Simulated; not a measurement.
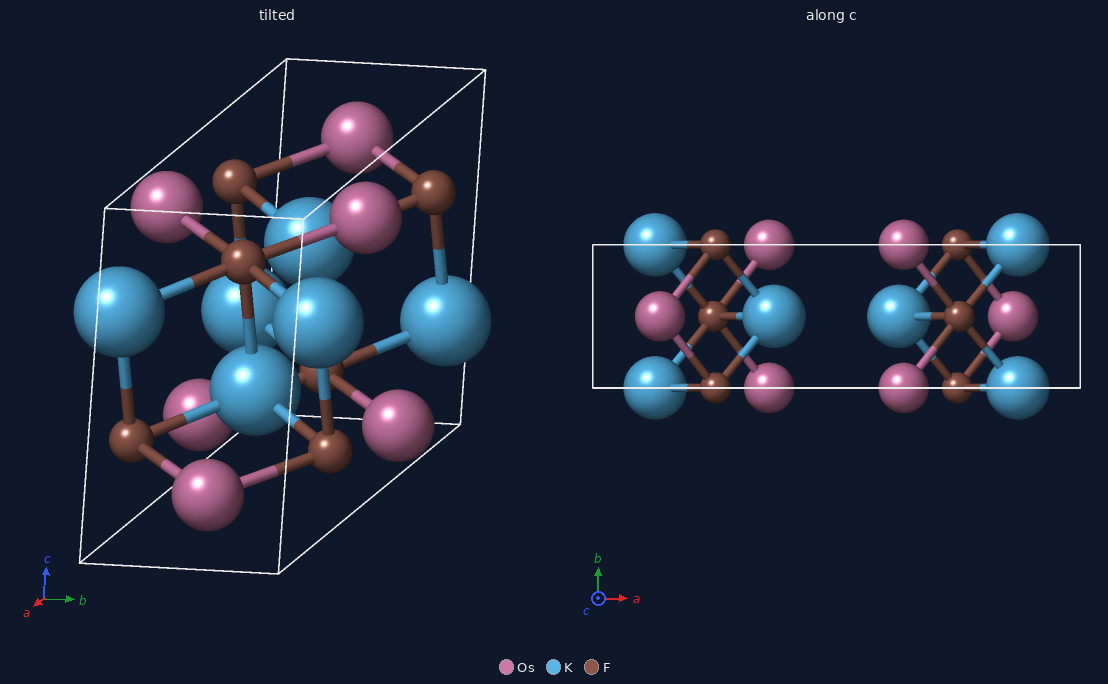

This ball-and-stick model is shown slightly off an axis and along the c axis. The wireframe shows the conventional unit cell. Cell: a = 11.94 Å, b = 3.36 Å, c = 5.83 Å, α = 90.00°, β = 106.50°, γ = 90.00°.

The geometry is that of a generated cell, made by putting these elements into a known structure type (the compound may or may not exist in this form), without relaxation. It was run through an electronic-structure code as a DFT input.

Q: Explain the picture.

A: The structure is one of KOsF. It is base-centred monoclinic, space group C2/m (No. 12). Content of the cell: 4 K, 4 Os, 4 F (Z = 4). Os is linked to three F in a trigonal pyramidal arrangement at about 2.3 Å. Each K atom is coordinated by three F in a trigonal pyramidal arrangement at about 2.4 Å. F is coordinated by three Os and three K in a distorted octahedral arrangement (about 2.3 Å to Os, 2.4 Å to K). The bonds build KOsF layers parallel to (100).

All computed values are from DFT, PAW plane waves, r2SCAN, spin-orbit. Settings: 500 eV cutoff, k-points about 0.37 Å⁻¹ apart, Fermi-Dirac smearing of 0.085 eV, no moments seeded, so the run stays non-magnetic, spinor wavefunctions.

Q: Does it come out as a metal, or with a gap?

A: A metal: bands cross the Fermi level.

Q: What net charge does each kind of atom have (Bader)?

A: K +0.75 e; Os 0.00 e; F -0.75 e.

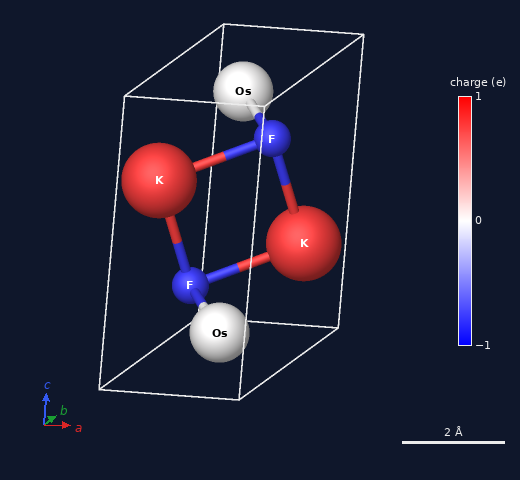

The atoms coloured by those charges. The run's cell of 6 atoms is drawn, so axes and origin can differ from the first picture.

Q: Is the structure relaxed at this level of theory?

A: No. The largest force is 1.32 eV/Å, on K. The pressure is 3.2 GPa. The stress isn't hydrostatic: its largest component is 8.8 GPa.

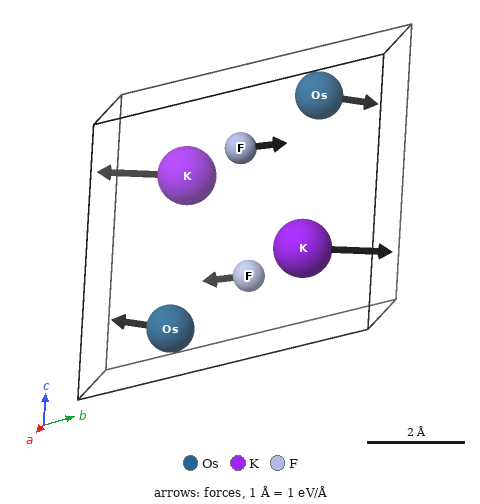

The forces as arrows. The run's cell of 6 atoms is drawn, so axes and origin can differ from the first picture.

Time and hardware: the run behind this (6 atoms in its input) took 99 s (wall time) on 2 threads (processor not recorded). The program was a development build.
